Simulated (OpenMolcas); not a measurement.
# AlNH4O2: single-point calculation (part 1 of 2)

AlNH4O2, computed with CASSCF/ANO-S-VDZP (OpenMolcas 26.06).

The geometry comes from this level: PBE0-D4/def2-TZVP.

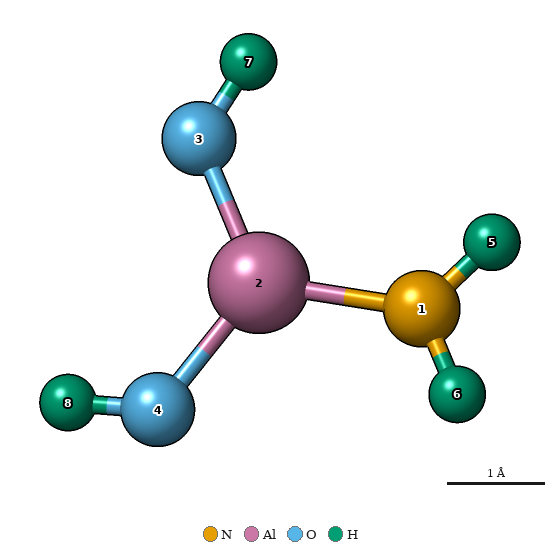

**Figure 1.** The structure as given in the input (ball-and-stick view, seen at a tilt; atoms are numbered from 1 in the order of the input). Sticks mark near contacts. Bond lengths as drawn: Al–N 1.76 Å, Al–O 1.69 Å, H–N 1.01 Å and H–O 0.95 to 0.96 Å.

### The input
```
&gateway
  coord
  input.xyz
  basis
  ANO-S-MB
  group
  NoSym

&seward

&rasscf
  fileorb
  $CurrDir/step1.ScfOrb
  alter
  1
  1 16 18
  spin
  1
  nactel
  6 0 0
  inactive
  17
  ras2
  4
  orblisting
  Nothing
>>> COPY $Project.RunFile RUNFIL1
>>> COPY $Project.RasOrb INPORB

&gateway
  coord
  input.xyz
  basis
  ANO-S-VDZP
  group
  NoSym
  ricd

&seward
>>> COPY $Project.RunFile RUNFIL2

&expbas

&rasscf
  fileorb
  $Project.ExpOrb
  spin
  1
  nactel
  6 0 0
  inactive
  17
  ras2
  4
  orblisting
  Nothing
```

### File input.xyz
```
8

N     -0.453400     1.370900     0.159000
Al     0.021900    -0.314300    -0.015200
O      1.569400    -0.806100    -0.500900
O     -1.140100    -1.496100     0.324200
H      0.132800     2.170000    -0.009000
H     -1.372600     1.662000     0.447700
H      2.287000    -0.213800    -0.712700
H     -0.952800    -2.429800     0.251200
```

Run on 1 thread of Intel Xeon @ 2.50GHz (Skylake/Cascade Lake), 160 GiB of memory available, shared host.

Run as:
```bash
export MOLCAS_MEM=1860
pymolcas step2.inp > step2.log
```

### What the program printed
```
--- Start Module: gateway ---

                                              &GATEWAY

                       available to each process: 1.9 GB of memory, 1 thread

++    Symmetry information:
      ---------------------

                    Character Table for C1

                             E
                    a        1  x, y, xy, Rz, z, xz, Ry, yz, Rx, I
--

++    Basis set information:
      ----------------------

      Basis set label: N.ANO-S...2S1P.

      Electronic valence basis set:
      ------------------
      Associated Effective Charge   7.000000 au
      Associated Actual Charge      7.000000 au
      Nuclear Model: Point charge

      Shell  nPrim  nBasis  Cartesian Spherical Contaminant
         s      10       2        X
         p       6       1        X

      Basis set label: AL.ANO-S...3S2P.

      Electronic valence basis set:
      ------------------
      Associated Effective Charge  13.000000 au
      Associated Actual Charge     13.000000 au
      Nuclear Model: Point charge

      Shell  nPrim  nBasis  Cartesian Spherical Contaminant
         s      13       3        X
         p      10       2        X

      Basis set label: O.ANO-S...2S1P.

      Electronic valence basis set:
      ------------------
      Associated Effective Charge   8.000000 au
      Associated Actual Charge      8.000000 au
      Nuclear Model: Point charge

      Shell  nPrim  nBasis  Cartesian Spherical Contaminant
         s      10       2        X
         p       6       1        X

      Basis set label: H.ANO-S...1S.

      Electronic valence basis set:
      ------------------
      Associated Effective Charge   1.000000 au
      Associated Actual Charge      1.000000 au
      Nuclear Model: Point charge

      Shell  nPrim  nBasis  Cartesian Spherical Contaminant
         s       7       1        X
--

++    Molecular structure info:
      -------------------------

                    ************************************************
                    **** Cartesian Coordinates / bohr, angstrom ****
                    ************************************************

     Center  Label                x              y              z                     x              y              z
        1      N1              -0.856802       2.590626       0.300466             -0.453400       1.370900       0.159000
        2      AL2              0.041385      -0.593941      -0.028724              0.021900      -0.314300      -0.015200
        3      O3               2.965736      -1.523308      -0.946564              1.569400      -0.806100      -0.500900
        4      O4              -2.154477      -2.827219       0.612649             -1.140100      -1.496100       0.324200
        5      H5               0.250956       4.100706      -0.017008              0.132800       2.170000      -0.009000
        6      H6              -2.593838       3.140725       0.846030             -1.372600       1.662000       0.447700
        7      H7               4.321804      -0.404023      -1.346808              2.287000      -0.213800      -0.712700
        8      H8              -1.800531      -4.591657       0.474699             -0.952800      -2.429800       0.251200

                    ***************************************
                    *    InterNuclear Distances / bohr    *
                    ***************************************

               1 N1            2 AL2           3 O3            4 O4            5 H5            6 H6
    1 N1       0.000000
    2 AL2      3.325142        0.000000
    3 O3       5.752507        3.202809        0.000000
    4 O4       5.579826        3.196983        5.508894        0.000000
    5 H5       1.899542        4.699337        6.313766        7.360619        0.000000
    6 H6       1.901984        4.653743        7.474989        5.988644        3.123980        0.000000
    7 H7       6.204788        4.482789        1.803306        7.187041        6.215525        8.074644
    8 H8       7.246113        4.430330        5.843976        1.804868        8.944693        7.781834

               7 H7            8 H8
    7 H7       0.000000
    8 H8       7.637875        0.000000

                    *******************************************
                    *    InterNuclear Distances / angstrom    *
                    *******************************************

               1 N1            2 AL2           3 O3            4 O4            5 H5            6 H6
    1 N1       0.000000
    2 AL2      1.759589        0.000000
    3 O3       3.044095        1.694853        0.000000
    4 O4       2.952717        1.691771        2.915181        0.000000
    5 H5       1.005194        2.486782        3.341101        3.895072        0.000000
    6 H6       1.006487        2.462655        3.955594        3.169054        1.653139        0.000000
    7 H7       3.283432        2.372190        0.954268        3.803218        3.289114        4.272918
    8 H8       3.834478        2.344429        3.092499        0.955095        4.733328        4.117969

               7 H7            8 H8
    7 H7       0.000000
    8 H8       4.041790        0.000000

                    **************************************
                    *    Valence Bond Angles / degree    *
                    **************************************
                          Atom centers                 Phi
                      5 H5       1 N1       6 H6       110.52
--

            Nuclear Potential Energy            161.69870151 au

--- Stop Module: gateway /rc=_RC_ALL_IS_WELL_ ---

--- Start Module: seward ---

                                              &SEWARD

                       available to each process: 1.9 GB of memory, 1 thread

               SEWARD will generate:
                  Multipole Moment integrals up to order  2
                  Kinetic Energy integrals
                  Nuclear Attraction integrals (point charge)
                  One-Electron Hamiltonian integrals
                  Velocity integrals
                  Orbital angular momentum around (  0.0295  -0.6113  -0.0253 )
                  Velocity quadrupole around (  0.0295  -0.6113  -0.0253 )
                  Two-Electron Repulsion integrals

                   Integrals are discarded if absolute value <: 1.00E-14
                   Integral cutoff threshold is set to       <: 1.00E-16

            Nuclear Potential Energy            161.69870151 au

      Basis set specifications :
      Symmetry species         a
      Basis functions           28

--- Stop Module: seward /rc=_RC_ALL_IS_WELL_ ---
--- Module seward spent 1 second ---

--- Start Module: rasscf ---

                                              &RASSCF

                       available to each process: 1.9 GB of memory, 1 thread

      Header of the ONEINT file:
      --------------------------

      OrdInt status: non-squared

      Cartesian coordinates in angstrom:
      -----------------------------------------------------
      No.  Label        X            Y            Z
      -----------------------------------------------------
       1   N1        -0.45340000   1.37090000   0.15900000
       2   AL2        0.02190000  -0.31430000  -0.01520000
       3   O3         1.56940000  -0.80610000  -0.50090000
       4   O4        -1.14010000  -1.49610000   0.32420000
       5   H5         0.13280000   2.17000000  -0.00900000
       6   H6        -1.37260000   1.66200000   0.44770000
       7   H7         2.28700000  -0.21380000  -0.71270000
       8   H8        -0.95280000  -2.42980000   0.25120000
      -----------------------------------------------------
      Nuclear repulsion energy =  161.69870151

++    Wave function specifications:
      -----------------------------

      Number of closed shell electrons          34
      Number of electrons in active shells       6
      Max number of holes in RAS1 space          0
      Max nr of electrons in RAS3 space          0
      Number of inactive orbitals               17
      Number of active orbitals                  4
      Number of secondary orbitals               7
      Spin quantum number                      0.0
      State symmetry                             1
--

++    Orbital specifications:
      -----------------------

      Symmetry species                           1
                                                 a
      Frozen orbitals                            0
      Inactive orbitals                         17
      Active orbitals                            4
      RAS1 orbitals                              0
      RAS2 orbitals                              4
      RAS3 orbitals                              0
      Secondary orbitals                         7
      Deleted orbitals                           0
      Number of basis functions                 28
--

++    CI expansion specifications:
      ----------------------------

      Number of CSFs                            10
      Number of spin combinations               10
      Number of determinants                    16
      Number of root(s) required                 1
      Root chosen for geometry opt.              1
      CI root used                               1

      highest root included in the CI            1
      max. size of the explicit Hamiltonian     10
--

++    Optimization specifications:
      ----------------------------

      RASSCF algorithm: Conventional
      Maximum number of macro iterations       200
      Maximum number of SX iterations          100
      Threshold for RASSCF energy            1.000E-08
      Threshold for max MO rotation          1.000E-01
      Threshold for max BLB element          1.000E-04
      Level shift parameter                  5.000E-01
      Make Quasi-Newton update
--

      The MO-coefficients are taken from the file:
      step1.ScfOrb
      Title: SCF orbitals

      Total molecular charge    0.00

      Molecular orbitals exchanged:
        In symmetry  1 :  16  18

      ************************************************************************************************************************
      *                                            Wave function control section                                             *
      ************************************************************************************************************************

                                         RASSCF iterations: Energy and convergence statistics
                                         ----------------------------------------------------

          iter iter root      energy       change     param      element    value   shift minimum  type update hh:mm:ss
 Nr of preliminary CI iterations:   1
        1   1    6    1  -448.26284738    0.00E+00   1.20E-03   12  25 1  3.03E-03*  0.00   0.00    SX    NO    0:00:00
        2   1    5    1  -448.26288072   -3.33E-05* -2.26E-04   13  28 1  6.00E-04*  0.00   0.00    SX    NO    0:00:00
        3   1    5    1  -448.26288077   -5.00E-08*  1.67E-04   15  27 1 -3.72E-04*  0.00   0.00    SX    NO    0:00:00
        4   1    5    1  -448.26288126   -4.94E-07* -5.27E-05   11  24 1 -1.40E-04*  0.00   0.00    SX    NO    0:00:00
        5   1    4    1  -448.26288128   -1.63E-08* -2.36E-05   11  24 1  7.52E-05   0.00   0.55    LS   YES    0:00:00
        6   1    5    1  -448.26288129   -7.84E-09   2.98E-05   16  23 1  4.03E-05   0.00   0.72    QN   YES    0:00:00
      Convergence after  6 iterations
        7   1    5    1  -448.26288129   -6.89E-09   2.98E-05   15  22 1  1.41E-05   0.00   0.72    QN   YES    0:00:00

      ************************************************************************************************************************
                                                      Wave function printout:
                       occupation of active orbitals, and spin coupling of open shells (u,d: Spin up or down)
      ************************************************************************************************************************

      Note: transformation to natural orbitals
      has been made, which may change the order of the CSFs.

      printout of CI-coefficients larger than  0.05 for root  1
      energy=    -448.262881
      conf/sym  1111     Coeff  Weight
             1  2220   0.99789 0.99579

      Natural orbitals and occupation numbers for root  1
      sym 1:   1.998347   1.997115   1.996110   0.008428

      ************************************************************************************************************************
      *                                                    Final results                                                     *
      ************************************************************************************************************************

++    Final optimization conditions:
      ------------------------------

      Average CI energy                            -448.26288129
      RASSCF energy for state  1                   -448.26288129
      Super-CI energy                                -0.00000000
      RASSCF energy change                           -0.00000001
      Max change in MO coefficients              -3.519E-05
      Max non-diagonal density matrix element     2.984E-05
      Maximum BLB matrix element                  1.406E-05
      (orbital pair  15,  22 in symmetry   1)
      Norm of electronic gradient            4.160E-05
--

      Final state energy(ies):
      ------------------------

::    RASSCF root number  1 Total energy:   -448.26288129
      Von Neumann Entropy (Root   1) =  0.03933

      Mulliken population analysis for root number:  1
      -----------------------------------------------

++    Molecular charges:
      ------------------

      Mulliken charges per centre
      ---------------------------

                N1      AL2     O3      O4      H5      H6      H7      H8
      Total    8.0873 11.1181  8.9288  8.9274  0.7654  0.7546  0.7088  0.7096

      N-E     -1.0873  1.8819 -0.9288 -0.9274  0.2346  0.2454  0.2912  0.2904

      Total electronic charge=   40.000000

      Total            charge=   -0.000000
--

      Expectation values of various properties for root number:  1
      -----------------------------------------------------------

++    Molecular properties:
      ---------------------

      Charge (e):
                      =   -0.0000
      Dipole Moment (debye):
      Origin of the operator (angstrom)=    0.0156   -0.3235   -0.0134
                   X=  1.1327E+00               Y=  1.3326E+00               Z= -3.2755E-01           Total=  1.7794E+00
      Quadrupole Moment (debye*angstrom):
      Origin of the operator (angstrom)=    0.0156   -0.3235   -0.0134
                  XX= -3.6203E+01              XY=  1.9672E+00              XZ=  1.1811E+00              YY= -3.1674E+01
                  YZ= -5.9393E-01              ZZ= -3.2853E+01
      In traceless form (debye*angstrom)
                  XX= -3.9398E+00              XY=  2.9509E+00              XZ=  1.7717E+00              YY=  2.8545E+00
                  YZ= -8.9090E-01              ZZ=  1.0853E+00
--

      LoProp population analysis for root number:  1
      -----------------------------------------------

++    LoProp analysis:
      ----------------

++    Static properties:
      ------------------

      LoProp Charges per center

                   N1       AL2      O3       O4       H5       H6       H7       H8
      Nuclear      7.0000  13.0000   8.0000   8.0000   1.0000   1.0000   1.0000   1.0000
      Electronic  -7.7795 -11.6802  -8.7074  -8.7025  -0.8128  -0.8031  -0.7581  -0.7564

      Total       -0.7795   1.3198  -0.7074  -0.7025   0.1872   0.1969   0.2419   0.2436
--

      Natural Bond Order analysis for root number:  1
```

Run time: the OpenMolcas run behind this (8 atoms in its input) took 8.4 s on one thread of Intel Xeon Platinum 8259CL (Skylake/Cascade Lake). The machine was shared, so the time is rough.
